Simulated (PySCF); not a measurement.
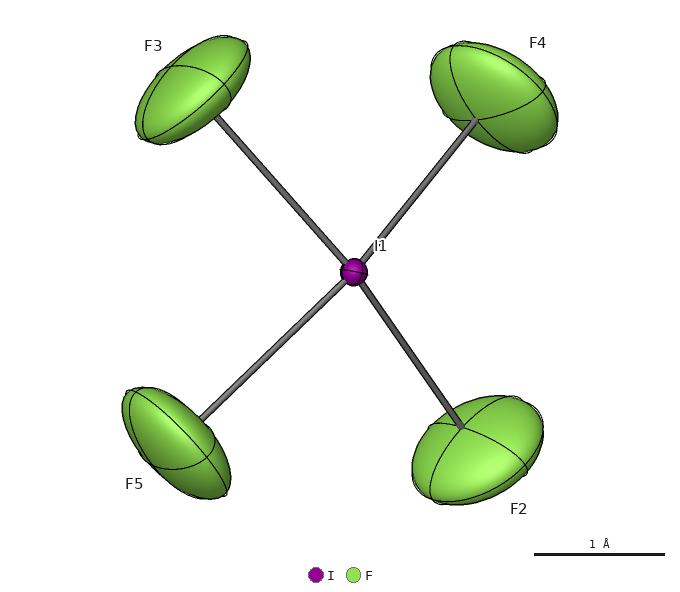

Displacement ellipsoids at the 50 % level, enlarged 3 times, from the internal vibrations of the free molecule (harmonic, no overall translation or rotation; no half-axis is drawn under 0.075 Å). State: neutral, doublet. Vibrations computed with UKS-based PBE0, I def2-SVP with ECP28, F def2-SVP; scalar-relativistic core potentials; density fitting (PySCF 2.14.0). Temperature: 600 K.

**Which atom has the largest mean-square displacement?**

F2, F3, F4, F5, with U_eq = 0.0110 Å².

List U_eq and the three principal root-mean-square amplitudes for each kind of atom.

```csv
atom,U_eq (Å²),rms amplitudes (Å)
I1,0.00058,"0.023, 0.023, 0.026"
"F2, F3, F4, F5",0.0110,"0.054, 0.118, 0.127"
```

Cost: the PySCF run behind this (5 atoms in its input) took 79 s on 2 threads of Arm Neoverse N1. The host was shared with other jobs.
